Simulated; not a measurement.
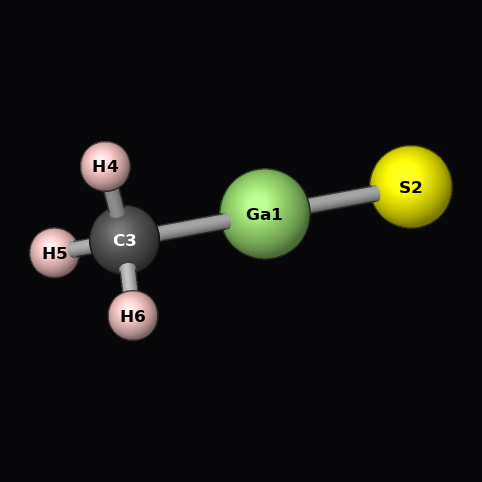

The questions are on Mulliken charges. The geometry was computed by an optimisation with PBE0-D4/def2-TZVP. Level of theory: RKS PBE0-D4/def2-TZVP.

List the Mulliken charges.

```csv
atom,value (e)
Ga1,0.33
S2,−0.31
C3,−0.53
H4,0.17
H5,0.17
H6,0.17
```

Mulliken values depend strongly on the basis set and can even reverse the polarity of a bond.

Cost: the PBE0-D4/def2-TZVP relaxation behind this (6 atoms in its input) took 34 s of wall time on 4 threads of AMD EPYC. The host was shared, so the time is rough. The program was a development build.
